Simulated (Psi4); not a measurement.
# GeS: single-point calculation (part 1 of 2)

System: GeS (germanium sulfide (GeS)).
Method: MP3/heavy-aug-cc-pVDZ, RHF, DKH3 (Psi4 1.11).

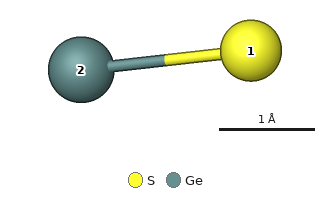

*The structure as given in the input (ball-and-stick view, seen at a tilt; atoms are numbered from 1 in the order of the input). Sticks mark near contacts.*

Bond lengths as drawn: Ge–S 2.01 Å.

### Input file (input.dat)
```
memory 1600 MB

molecule m {
  0 1
  S
  Ge 1 2.012086
}

set basis heavy-aug-cc-pVDZ
set reference rhf
set scf_type pk
set freeze_core true
set mp_type conv
set ints_tolerance 1e-08
set diis false
set maxiter 60
set relativistic dkh
set dkh_order 3

energy_value, wavefunction = energy("mp3", return_wfn=True)
print_variables()
```

Machine: 1 thread of Intel Xeon (Granite Rapids), 64 GiB of memory available, shared host.

Run as:
```bash
psi4 -i input.dat -o output.dat -n 1
```

### Output
```
Psi4 1.11 release

Relativistic analytic gradients are not implemented yet, re-routing to finite differences.

   => Loading Basis Set <=

    Name: HEAVY-AUG-CC-PVDZ
    Role: ORBITAL
    Keyword: BASIS

         ---------------------------------------------------------
                                   SCF
                              RHF Reference
                        1 Threads,   1525 MiB Core
         ---------------------------------------------------------

  ==> Geometry <==

    Molecular point group: c2v
    Full point group: C_inf_v

    Geometry (in Angstrom), charge = 0, multiplicity = 1:

       Center              X                  Y                   Z               Mass
    ------------   -----------------  -----------------  -----------------  -----------------
         S            0.000000000000     0.000000000000    -1.404582146376    31.972071174400
         GE           0.000000000000     0.000000000000     0.607503853624    73.921177761000

  Running in c2v symmetry.

  Rotational constants: A = ************  B =      0.18657  C =      0.18657 [cm^-1]
  Rotational constants: A = ************  B =   5593.10207  C =   5593.10207 [MHz]
  Nuclear repulsion =  134.655641887593276

  Charge       = 0
  Multiplicity = 1
  Electrons    = 48
  Nalpha       = 24
  Nbeta        = 24

  ==> Algorithm <==

  SCF Algorithm Type is PK.
  DIIS disabled.
  MOM disabled.
  Fractional occupation disabled.
  Guess Type is SAD.
  Energy threshold   = 1.00e-08
  Density threshold  = 1.00e-08
  Integral threshold = 1.00e-08

  ==> Primary Basis <==

  Basis Set: HEAVY-AUG-CC-PVDZ
    Blend: HEAVY-AUG-CC-PVDZ
    Number of shells: 25
    Number of basis functions: 63
    Number of Cartesian functions: 68
    Spherical Harmonics?: true
    Max angular momentum: 2

   => Loading Basis Set <=

    Name: (HEAVY-AUG-CC-PVDZ AUX)
    Role: DECON
    Keyword: BASIS_RELATIVISTIC

  ==> Integral Setup <==

  Using in-core PK algorithm.
   Calculation information:
      Number of atoms:                   2
      Number of AO shells:              25
      Number of primitives:            146
      Number of atomic orbitals:        68
      Number of basis functions:        63

      Integral cutoff                 1.00e-08
      Number of threads:                 1

  Performing in-core PK
  Using 4066272 doubles for integral storage.
  We computed 52662 shell quartets total.
  Whereas there are 52975 unique shell quartets.

  ==> DiskJK: Disk-Based J/K Matrices <==

    J tasked:                  Yes
    K tasked:                  Yes
    wK tasked:                  No
    Memory [MiB]:             1144
    Schwarz Cutoff:          1E-08

    Computing 3-order Douglas-Kroll-Hess integrals.
    Adding Douglas-Kroll-Hess corrections to the potential integrals.
  Minimum eigenvalue in the overlap matrix is 1.9871211057E-03.
  Reciprocal condition number of the overlap matrix is 4.7059033033E-04.
    Using symmetric orthogonalization.

  ==> Pre-Iterations <==

  SCF Guess: Superposition of Atomic Densities via on-the-fly atomic UHF (no occupation information).

   -------------------------
    Irrep   Nso     Nmo
   -------------------------
     A1        30      30
     A2         5       5
     B1        14      14
     B2        14      14
   -------------------------
    Total      63      63
   -------------------------

  ==> Iterations <==

                        Total Energy        Delta E     RMS |[F,P]|

   @RHF iter SAD: -2485.45572385877404   -2.48546e+03   0.00000e+00
   @RHF iter   1: -2489.45708071388844   -4.00136e+00   3.14699e-02 ADIIS
   @RHF iter   2: -2489.91516999168425   -4.58089e-01   1.77436e-02 ADIIS
   @RHF iter   3: -2490.08546880573886   -1.70299e-01   9.41390e-03 ADIIS
   @RHF iter   4: -2490.15821982334182   -7.27510e-02   4.13646e-03 ADIIS
   @RHF iter   5: -2490.16675636838545   -8.53655e-03   2.74281e-03 ADIIS
   @RHF iter   6: -2490.17370725770706   -6.95089e-03   8.04645e-04 ADIIS
   @RHF iter   7: -2490.17401634304315   -3.09085e-04   5.49419e-04 ADIIS
   @RHF iter   8: -2490.17431758897237   -3.01246e-04   8.54935e-05
   @RHF iter   9: -2490.17433199684274   -1.44079e-05   7.05988e-05
   @RHF iter  10: -2490.17433667402111   -4.67718e-06   4.07149e-05
   @RHF iter  11: -2490.17433837677345   -1.70275e-06   3.38267e-05
   @RHF iter  12: -2490.17433906189308   -6.85120e-07   2.18514e-05
   @RHF iter  13: -2490.17433936387488   -3.01982e-07   1.74774e-05
   @RHF iter  14: -2490.17433950695158   -1.43077e-07   1.20223e-05
   @RHF iter  15: -2490.17433957859794   -7.16464e-08   9.32675e-06
   @RHF iter  16: -2490.17433961575853   -3.71606e-08   6.63508e-06
   @RHF iter  17: -2490.17433963549365   -1.97351e-08   5.04788e-06
   @RHF iter  18: -2490.17433964611200   -1.06184e-08   3.65637e-06
   @RHF iter  19: -2490.17433965187092   -5.75892e-09   2.74956e-06
   @RHF iter  20: -2490.17433965500823   -3.13730e-09   2.01119e-06
   @RHF iter  21: -2490.17433965672490   -1.71667e-09   1.50225e-06
   @RHF iter  22: -2490.17433965766168   -9.36780e-10   1.10476e-06
   @RHF iter  23: -2490.17433965817600   -5.14319e-10   8.22040e-07
   @RHF iter  24: -2490.17433965845657   -2.80579e-10   6.06335e-07
   @RHF iter  25: -2490.17433965861301   -1.56433e-10   4.50188e-07
   @RHF iter  26: -2490.17433965869486   -8.18545e-11   3.32610e-07
   @RHF iter  27: -2490.17433965874261   -4.77485e-11   2.46651e-07
   @RHF iter  28: -2490.17433965876762   -2.50111e-11   1.82402e-07
   @RHF iter  29: -2490.17433965878081   -1.31877e-11   1.35169e-07
   @RHF iter  30: -2490.17433965879172   -1.09139e-11   1.00011e-07
   @RHF iter  31: -2490.17433965879309   -1.36424e-12   7.40847e-08
   @RHF iter  32: -2490.17433965879582   -2.72848e-12   5.48312e-08
   @RHF iter  33: -2490.17433965879900   -3.18323e-12   4.06080e-08
   @RHF iter  34: -2490.17433965879854    4.54747e-13   3.00595e-08
   @RHF iter  35: -2490.17433965879991   -1.36424e-12   2.22594e-08
   @RHF iter  36: -2490.17433965879900    9.09495e-13   1.64787e-08
   @RHF iter  37: -2490.17433965879900    0.00000e+00   1.22018e-08
   @RHF iter  38: -2490.17433965879809    9.09495e-13   9.03353e-09
  Energy and wave function converged.

  ==> Post-Iterations <==

    Orbital Energies [Eh]
    ---------------------

    Doubly Occupied:

       1A1  -409.779307     2A1   -92.247376     3A1   -53.441976
       1B2   -46.890762     1B1   -46.890762     4A1   -46.889115
       5A1    -8.998624     6A1    -7.439747     7A1    -6.639545
       2B2    -6.637653     2B1    -6.637653     3B2    -5.306709
       3B1    -5.306709     8A1    -5.301773     1A2    -1.689365
       9A1    -1.689365    10A1    -1.683787     4B1    -1.682767
       4B2    -1.682767    11A1    -0.936201    12A1    -0.594350
      13A1    -0.385309     5B2    -0.377146     5B1    -0.377146

    Virtual:

       6B2     0.009677     6B1     0.009677    14A1     0.049263
      15A1     0.065879     7B1     0.077328     7B2     0.077328
      16A1     0.124023     8B2     0.153935     8B1     0.153935
      17A1     0.176082    18A1     0.195668     2A2     0.195668
      19A1     0.255207     9B1     0.264875     9B2     0.264875
      20A1     0.360412    21A1     0.427934    22A1     0.429819
       3A2     0.429819    10B1     0.474501    10B2     0.474501
      11B2     0.546175    11B1     0.546175    23A1     0.550001
      24A1     0.711578     4A2     0.711578    25A1     0.755496
      12B1     0.803375    12B2     0.803375    26A1     0.912998
      13B1     0.923532    13B2     0.923532    27A1     1.008136
      28A1     1.187279     5A2     1.187279    14B1     1.258060
      14B2     1.258060    29A1     1.279228    30A1     1.527519

    Final Occupation by Irrep:
             A1    A2    B1    B2
    DOCC [    13,    1,    5,    5 ]
    NA   [    13,    1,    5,    5 ]
    NB   [    13,    1,    5,    5 ]

  @RHF Final Energy: -2490.17433965879809

   => Energetics <=

    Nuclear Repulsion Energy =            134.6556418875932764
    One-Electron Energy =               -3730.6481388930637877
    Two-Electron Energy =                1105.8181573466720238
    Total Energy =                      -2490.1743396587980897

Computation Completed

Properties will be evaluated at   0.000000,   0.000000,   0.000000 [a0]

Properties computed using the SCF density matrix

 Multipole Moments:

 ------------------------------------------------------------------------------------
     Multipole            Electronic (a.u.)      Nuclear  (a.u.)        Total (a.u.)
 ------------------------------------------------------------------------------------

 L = 1.  Multiply by 2.5417464519 to convert [e a0] to [Debye]
 Dipole X            :          0.0000000            0.0000000            0.0000000
 Dipole Y            :          0.0000000            0.0000000            0.0000000
 Dipole Z            :          6.8389357           -5.7319003            1.1070354
 Magnitude           :                                                    1.1070354

 ------------------------------------------------------------------------------------

	total time  =          5 seconds =       0.08 minutes
   => Loading Basis Set <=

    Name: (HEAVY-AUG-CC-PVDZ AUX)
    Role: DECON
    Keyword: BASIS_RELATIVISTIC

 MINTS: Wrapper to libmints.

   Calculation information:
      Number of threads:                 1
      Number of atoms:                   2
      Number of AO shells:              25
      Number of SO shells:              25
      Number of primitives:            146
      Number of atomic orbitals:        68
      Number of basis functions:        63

      Number of irreps:                  4
      Integral cutoff                 1.00e-08
      Number of functions per irrep: [  30    5   14   14 ]

 OEINTS: Overlap, kinetic, potential, dipole, and quadrupole integrals
         stored in file 35.

      Computing two-electron integrals...done
      Computed 441113 non-zero two-electron integrals.
        Stored in file 33.
```

The Psi4 run behind this (2 atoms in its input) took 11 s on one thread of Intel Xeon 6975P-C (Granite Rapids). The machine was shared with other jobs.
